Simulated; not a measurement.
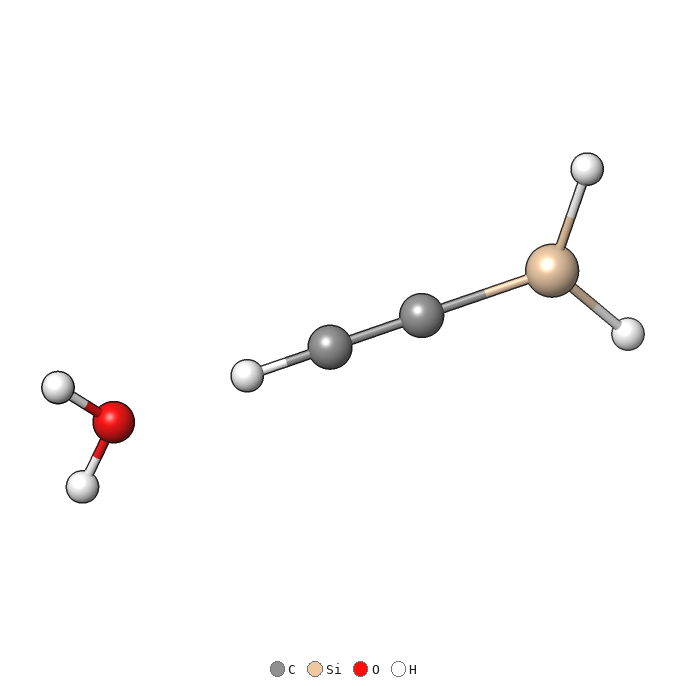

The species has charge +1 and is a spin singlet. The geometry was computed by an optimisation with PBE0-D4/def2-TZVP. No frequency run is at hand to confirm it as a minimum. Properties computed with RKS PBE0-D4/def2-TZVPP.

What does the calculation give?

The species is C₂H₅OSi⁺.
- HOMO energy (Kohn–Sham orbital): −13.03 eV
- LUMO energy (Kohn–Sham orbital): −8.89 eV
- HOMO–LUMO gap: 4.15 eV
- dispersion correction: −9.0 kJ/mol

Run time: the PBE0-D4/def2-TZVPP run behind this (9 atoms in its input) took 1.4 s on 2 threads of Intel Xeon 6975P-C. The host was shared, so the time is rough. The program was a development build.
